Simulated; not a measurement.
Ge2H5F3: geometry relaxation (part 1 of 2)

System: Ge2H5F3.
Method: RKS PBE-D4/def2-SVP.

It belongs to a series of runs on one base structure; here: end point B relaxed. Figures and captions count atoms from 1; the log counts them from 0 in places.

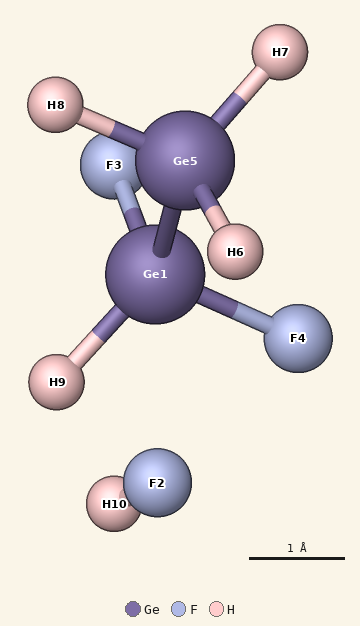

The starting structure (ball-and-stick view, seen at an oblique angle; atoms are numbered from 1 in the order of the input). Sticks mark near contacts. Bond lengths as drawn: F–Ge 1.76 Å, F–H 0.93 Å, Ge–Ge 2.43 Å and Ge–H 1.55 to 1.56 Å.

Input:
```yaml
crystal:
  periodic: [false, false, false]
  atoms:
    - { symbol: Ge, position_ang: [0.381385, -0.312012, -0.32861] }
    - { symbol: F, position_ang: [-0.478865, -1.10243, 2.30444] }
    - { symbol: F, position_ang: [1.335187, 0.067131, -1.75989] }
    - { symbol: F, position_ang: [-0.424362, 1.203826, 0.047875] }
    - { symbol: Ge, position_ang: [-1.23218, -2.0297, -0.921123] }
    - { symbol: H, position_ang: [-2.190798, -2.278435, 0.270348] }
    - { symbol: H, position_ang: [-2.006807, -1.536657, -2.172689] }
    - { symbol: H, position_ang: [-0.439443, -3.321228, -1.2675] }
    - { symbol: H, position_ang: [1.4263, -0.523445, 0.804205] }
    - { symbol: H, position_ang: [0.373584, -0.722751, 2.332145] }
basis:
  gaussian: { orbitals: def2-SVP }
hamiltonian:
  xc: pbe
  dispersion: d4
relax:
  f_tol: 0.03
  max_steps: 50
```

Launched with:
```bash
dft run input.yaml --threads 4 --pin off --max-ram 5120MiB --backend cpu --events-out ev --progress --plain --runs-dir out
```

What the program printed:
```
The last accepted step is kept in [file] (removed where the run ends without a failure and the disk answers)
Engine: dft, aarch64-unknown-linux-gnu
Functional definition: PBE
  parameter kappa = 0.804
  parameter beta = 0.06672455060314922
  exchange = pbe_x(kappa = kappa, mu = beta*pi^2/3)
  correlation = pbe_c(beta = beta)
1436 factors; their error is unknown
mean field evaluation 1: about -121219.4379 eV, gradient 6.1e1 eV
mean field evaluation 2: about -121196.2161 eV, gradient 1.4e2 eV
mean field evaluation 4: about -121224.6348 eV, gradient 6.6e0 eV
mean field evaluation 8: about -121224.6981 eV, gradient 2.8e-1 eV
mean field evaluation 16: about -121224.6032 eV, gradient 8.0e-5 eV
mean field -121224.60321280 eV, -4454.9219990832 hartree, gradient 1.5e-5 eV, S^2 0.000000; 0 other end points of the search recorded, 0 dependent functions left out
the calculation of the forces begins
reference -121224.60324988 eV, -4454.9220004460 hartree; 48, 48 occupied and 83, 83 virtual orbitals, 1436 factors
relax step   1: F+E_penalty+E_count = -121224.79424307 eV  Δ(F+E_penalty+E_count) = +0.000e0 eV  max|allowed force component| = 2.604e-1 eV/Å  Δτ_max = 0.0000 Å  (27 SCF iters, accepted)
these checks for a lower state are left out or cut short: starts, cluster_reference, orbital_swaps, neighbouring_geometries, increment
1436 factors; their error is unknown
mean field -121224.58684713 eV, -4454.9213976557 hartree, gradient 5.3e-5 eV, S^2 0.000000; 0 other end points of the search recorded, 0 dependent functions left out
[... from here on the field's lines of each further geometry are left out, up to the last ...]
relax step   2: F+E_penalty+E_count = -121224.77787159 eV  Δ(F+E_penalty+E_count) = +1.637e-2 eV  max|allowed force component| = 1.524e0 eV/Å  Δτ_max = 0.1937 Å  (31 SCF iters, rejected (line search))
relax step   3: F+E_penalty+E_count = -121224.80534232 eV  Δ(F+E_penalty+E_count) = -1.110e-2 eV  max|allowed force component| = 4.466e-1 eV/Å  Δτ_max = 0.0944 Å  (29 SCF iters, accepted)
relax step   4: F+E_penalty+E_count = -121224.81421241 eV  Δ(F+E_penalty+E_count) = -8.870e-3 eV  max|allowed force component| = 2.875e-1 eV/Å  Δτ_max = 0.0944 Å  (26 SCF iters, accepted)
relax step   5: F+E_penalty+E_count = -121224.79742622 eV  Δ(F+E_penalty+E_count) = +1.679e-2 eV  max|allowed force component| = 1.199e0 eV/Å  Δτ_max = 0.1484 Å  (33 SCF iters, rejected (line search))
relax step   6: F+E_penalty+E_count = -121224.82074569 eV  Δ(F+E_penalty+E_count) = -6.533e-3 eV  max|allowed force component| = 2.784e-1 eV/Å  Δτ_max = 0.0742 Å  (25 SCF iters, accepted)
relax step   7: F+E_penalty+E_count = -121224.82719306 eV  Δ(F+E_penalty+E_count) = -6.447e-3 eV  max|allowed force component| = 4.188e-1 eV/Å  Δτ_max = 0.0731 Å  (29 SCF iters, accepted)
relax step   8: F+E_penalty+E_count = -121224.84479685 eV  Δ(F+E_penalty+E_count) = -1.760e-2 eV  max|allowed force component| = 1.946e-1 eV/Å  Δτ_max = 0.1125 Å  (30 SCF iters, accepted)
relax step   9: F+E_penalty+E_count = -121224.84482796 eV  Δ(F+E_penalty+E_count) = -3.111e-5 eV  max|allowed force component| = 1.271e0 eV/Å  Δτ_max = 0.1656 Å  (32 SCF iters, accepted)
relax step  10: F+E_penalty+E_count = -121224.85152779 eV  Δ(F+E_penalty+E_count) = -6.700e-3 eV  max|allowed force component| = 2.094e0 eV/Å  Δτ_max = 0.1944 Å  (32 SCF iters, accepted)
relax step  11: F+E_penalty+E_count = -121224.96036211 eV  Δ(F+E_penalty+E_count) = -1.088e-1 eV  max|allowed force component| = 1.097e0 eV/Å  Δτ_max = 0.2000 Å  (29 SCF iters, accepted)
relax step  12: F+E_penalty+E_count = -121225.04655588 eV  Δ(F+E_penalty+E_count) = -8.619e-2 eV  max|allowed force component| = 1.049e0 eV/Å  Δτ_max = 0.1941 Å  (31 SCF iters, accepted)
relax step  13: F+E_penalty+E_count = -121225.09650128 eV  Δ(F+E_penalty+E_count) = -4.995e-2 eV  max|allowed force component| = 8.623e-1 eV/Å  Δτ_max = 0.2000 Å  (28 SCF iters, accepted)
relax step  14: F+E_penalty+E_count = -121225.03668736 eV  Δ(F+E_penalty+E_count) = +5.981e-2 eV  max|allowed force component| = 1.697e0 eV/Å  Δτ_max = 0.1939 Å  (32 SCF iters, rejected (line search))
relax step  15: F+E_penalty+E_count = -121225.12821264 eV  Δ(F+E_penalty+E_count) = -3.171e-2 eV  max|allowed force component| = 5.753e-1 eV/Å  Δτ_max = 0.0970 Å  (29 SCF iters, accepted)
relax step  16: F+E_penalty+E_count = -121225.14647141 eV  Δ(F+E_penalty+E_count) = -1.826e-2 eV  max|allowed force component| = 3.245e-1 eV/Å  Δτ_max = 0.0977 Å  (29 SCF iters, accepted)
relax step  17: F+E_penalty+E_count = -121225.16233502 eV  Δ(F+E_penalty+E_count) = -1.586e-2 eV  max|allowed force component| = 1.381e-1 eV/Å  Δτ_max = 0.1500 Å  (28 SCF iters, accepted)
relax step  18: F+E_penalty+E_count = -121225.17354158 eV  Δ(F+E_penalty+E_count) = -1.121e-2 eV  max|allowed force component| = 1.885e-1 eV/Å  Δτ_max = 0.1913 Å  (29 SCF iters, accepted)
relax step  19: F+E_penalty+E_count = -121225.17528444 eV  Δ(F+E_penalty+E_count) = -1.743e-3 eV  max|allowed force component| = 3.238e-1 eV/Å  Δτ_max = 0.1262 Å  (29 SCF iters, accepted)
relax step  20: F+E_penalty+E_count = -121225.18854827 eV  Δ(F+E_penalty+E_count) = -1.326e-2 eV  max|allowed force component| = 1.418e-1 eV/Å  Δτ_max = 0.0842 Å  (25 SCF iters, accepted)
relax step  21: F+E_penalty+E_count = -121225.19011525 eV  Δ(F+E_penalty+E_count) = -1.567e-3 eV  max|allowed force component| = 3.273e-2 eV/Å  Δτ_max = 0.0519 Å  (26 SCF iters, accepted)
the calculation of the forces begins
reference -121224.99279133 eV, -4454.9363158299 hartree; 48, 48 occupied and 83, 83 virtual orbitals, 1436 factors
relax step  22: F+E_penalty+E_count = -121225.19053194 eV  Δ(F+E_penalty+E_count) = -4.167e-4 eV  max|allowed force component| = 2.362e-2 eV/Å  Δτ_max = 0.0279 Å  (26 SCF iters, accepted)
1436 factors; their error is unknown
mean field evaluation 160: about -121225.0877 eV, gradient 5.3e-2 eV
```

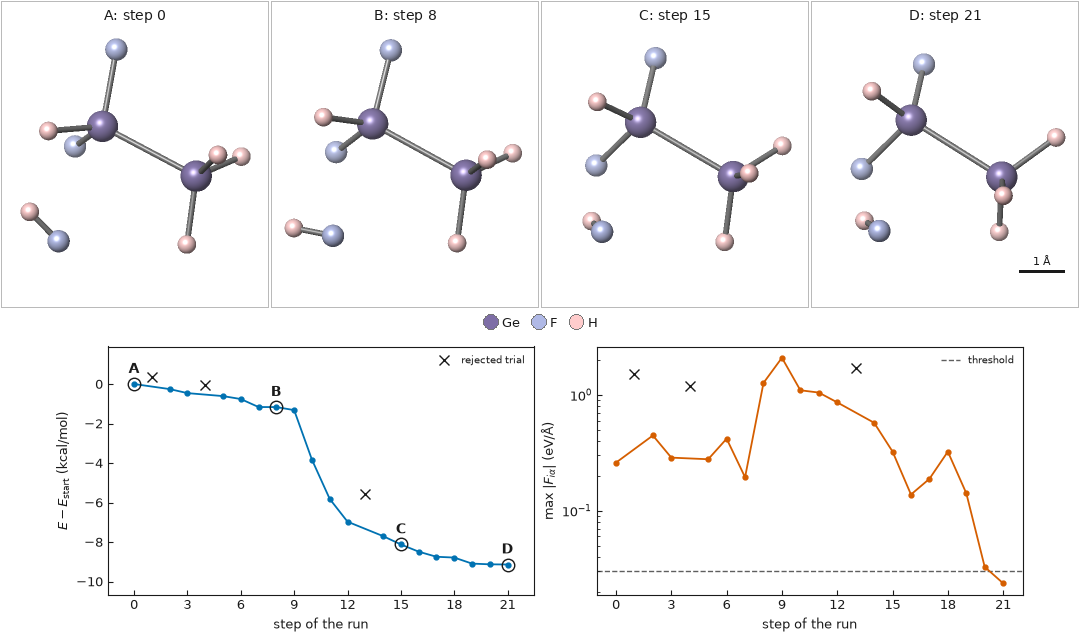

Frames of the relaxation (ball-and-stick view, seen at a tilt) above the curves, on which the letters mark them (the first geometry is step 0 here and step 1 in the log).

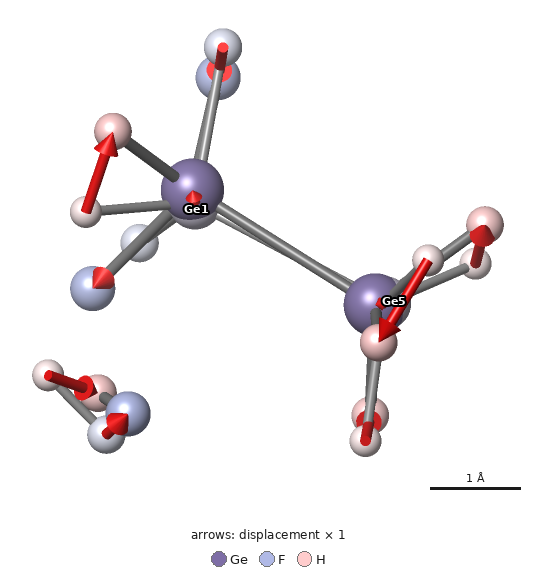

Start (faint) and end (solid) with the displacements as red arrows, at true length (ball-and-stick view, seen at a tilt). The two geometries are laid on each other by the best rigid fit. After 21 geometry steps the energy has fallen by 9.14 kcal/mol. Largest force component: 0.26 eV/Å at the start, 0.024 eV/Å at the end. The line search rejected the trial steps at points 1, 4, 13 (counted from 0) and went back. H8 moves most after the best rigid fit: 1.08 Å. Largest moves by element: H 1.08 Å, F 1.06 Å, Ge 0.18 Å. Distances before and after: Ge1–F4 1.757 → 1.809 Å, F2–H10 0.934 → 0.959 Å, Ge5–H8 1.554 → 1.544 Å, Ge1–Ge5 2.430 → 2.436 Å. Among the angles that change: F4–Ge1–Ge5 110.9° → 106.1°, Ge5–Ge1–H9 121.8° → 125.6°, F3–Ge1–F4 103.7° → 100.7°. (Atoms are counted from 1 in the order of the input.)

```
mean field -121224.99275440 eV, -4454.9363144728 hartree, gradient 8.0e-5 eV, S^2 0.000000; 1 other end points of the search recorded, 0 dependent functions left out
the calculation of the forces begins
reference -121224.99279133 eV, -4454.9363158299 hartree; 48, 48 occupied and 83, 83 virtual orbitals, 1436 factors
Total energy: -121225.19056886 eV, -4454.9435840204 hartree
Atom 0 at     0.541250    -0.347059    -0.380871 Å, force    -0.000924     0.014100    -0.006473 eV/Å
Atom 1 at    -0.211477    -1.530788     2.055929 Å, force     0.004110    -0.011942     0.009342 eV/Å
Atom 2 at     0.626114     0.824999    -1.686819 Å, force     0.005531    -0.006622     0.002350 eV/Å
Atom 3 at    -0.090397     0.688550     0.960526 Å, force     0.006946    -0.012302     0.008224 eV/Å
Atom 4 at    -1.190674    -1.998948    -0.832581 Å, force     0.000004    -0.010393     0.005049 eV/Å
Atom 5 at    -2.475521    -1.501120    -0.132470 Å, force     0.016429    -0.007960    -0.015601 eV/Å
Atom 6 at    -1.408184    -2.083848    -2.365373 Å, force    -0.001139    -0.003439     0.023618 eV/Å
Atom 7 at    -0.732661    -3.361474    -0.268323 Å, force    -0.013203     0.016816    -0.014283 eV/Å
Atom 8 at     2.010057    -0.662065     0.004901 Å, force    -0.013095     0.005219    -0.003424 eV/Å
Atom 9 at    -0.324506    -0.583947     1.954283 Å, force    -0.004658     0.016523    -0.008801 eV/Å
Dipole moment:    -0.030925    -0.329000    -0.101888 e Å
```

Trajectory as extended XYZ (Å, eV, eV/Å), 21 of the 22 frames kept, from step=1 to step=22:
```
10
Properties=species:S:1:pos:R:3:forces:R:3 step=1 energy=-121224.79424
Ge    0.3814   -0.3120   -0.3286   -0.1140   0.0752  -0.0997
F    -0.4789   -1.1024    2.3044   -0.2604  -0.1222  -0.0398
F     1.3352    0.0671   -1.7599   -0.0233  -0.0098   0.0429
F    -0.4244    1.2038    0.0479    0.0259  -0.0341  -0.0069
Ge   -1.2322   -2.0297   -0.9211   -0.0611  -0.0691  -0.0078
H    -2.1908   -2.2784    0.2703    0.0609   0.0249  -0.0920
H    -2.0068   -1.5367   -2.1727    0.0461  -0.0391   0.0716
H    -0.4394   -3.3212   -1.2675   -0.0532   0.0746   0.0353
H     1.4263   -0.5234    0.8042    0.1598  -0.0007   0.0288
H     0.3736   -0.7228    2.3321    0.2193   0.1004   0.0676
10
Properties=species:S:1:pos:R:3:forces:R:3 step=2 energy=-121224.77787 accepted=F
Ge    0.3989   -0.3016   -0.3555    0.0489  -0.0394   0.1036
F    -0.5157   -1.1524    2.2260    1.5062   0.7530   0.5138
F     1.3058    0.0770   -1.8168   -0.0227   0.0097  -0.0204
F    -0.3990    1.2119    0.0433   -0.0102   0.0117   0.0011
Ge   -1.2262   -2.0250   -0.9121    0.0102   0.0196  -0.0027
H    -2.1835   -2.2667    0.2745    0.0057   0.0181  -0.0142
H    -2.0044   -1.5446   -2.1601    0.0014  -0.0214  -0.0084
H    -0.4420   -3.3184   -1.2471   -0.0080   0.0016   0.0085
H     1.4959   -0.5031    0.7407   -0.0075   0.0005  -0.0669
H     0.3144   -0.7328    2.5164   -1.5240  -0.7533  -0.5143
10
Properties=species:S:1:pos:R:3:forces:R:3 step=3 energy=-121224.80534
Ge    0.3926   -0.3089   -0.3346   -0.0147   0.0029  -0.0242
F    -0.5012   -1.1300    2.2578    0.4295   0.2033   0.0573
F     1.3105    0.0732   -1.7883   -0.0143   0.0078   0.0028
F    -0.4118    1.2031    0.0577    0.0116  -0.0046   0.0111
Ge   -1.2282   -2.0261   -0.9168   -0.0090  -0.0159   0.0093
H    -2.1887   -2.2665    0.2680    0.0066   0.0105  -0.0205
H    -2.0030   -1.5472   -2.1684    0.0202  -0.0060   0.0104
H    -0.4436   -3.3198   -1.2525   -0.0101   0.0113   0.0174
H     1.4804   -0.5131    0.7672    0.0270   0.0013  -0.0210
H     0.3370   -0.7204    2.4192   -0.4466  -0.2107  -0.0426
10
Properties=species:S:1:pos:R:3:forces:R:3 step=4 energy=-121224.81421
Ge    0.4089   -0.3102   -0.3515   -0.0463   0.0072  -0.0424
F    -0.5211   -1.1369    2.2576    0.2875   0.1307   0.0174
F     1.2775    0.0991   -1.8294   -0.0250   0.0032   0.0265
F    -0.3908    1.1925    0.0892    0.0266  -0.0199   0.0064
Ge   -1.2210   -2.0253   -0.9162   -0.0052  -0.0025   0.0006
H    -2.1874   -2.2547    0.2655    0.0057   0.0109  -0.0138
H    -1.9910   -1.5556   -2.1741    0.0148  -0.0080   0.0066
H    -0.4408   -3.3248   -1.2389   -0.0089   0.0046   0.0142
H     1.5265   -0.5321    0.7112    0.0272  -0.0015   0.0140
H     0.2831   -0.7077    2.4957   -0.2763  -0.1246  -0.0294
10
Properties=species:S:1:pos:R:3:forces:R:3 step=5 energy=-121224.79743 accepted=F
Ge    0.4118   -0.3135   -0.3642    0.0821   0.0059   0.0612
F    -0.4721   -1.1744    2.1759    1.1626   0.8589   0.7632
F     1.2497    0.1222   -1.8536   -0.0452   0.0055   0.0110
F    -0.3685    1.1867    0.1238    0.0005  -0.0278  -0.0086
Ge   -1.2219   -2.0265   -0.9183    0.0100   0.0254  -0.0277
H    -2.1957   -2.2368    0.2599   -0.0124   0.0050  -0.0023
H    -1.9805   -1.5698   -2.1871   -0.0067  -0.0174  -0.0034
H    -0.4471   -3.3344   -1.2184   -0.0073  -0.0002   0.0116
H     1.5499   -0.5541    0.6728    0.0150   0.0025  -0.0600
H     0.2184   -0.6551    2.6184   -1.1985  -0.8579  -0.7450
```

Timing: the PBE-D4/def2-SVP relaxation behind this (10 atoms in its input) took 33 s of wall time on 4 threads of Arm Neoverse V1, with a peak memory of 0.2 GiB. The host was shared with other jobs. The program was a development build.
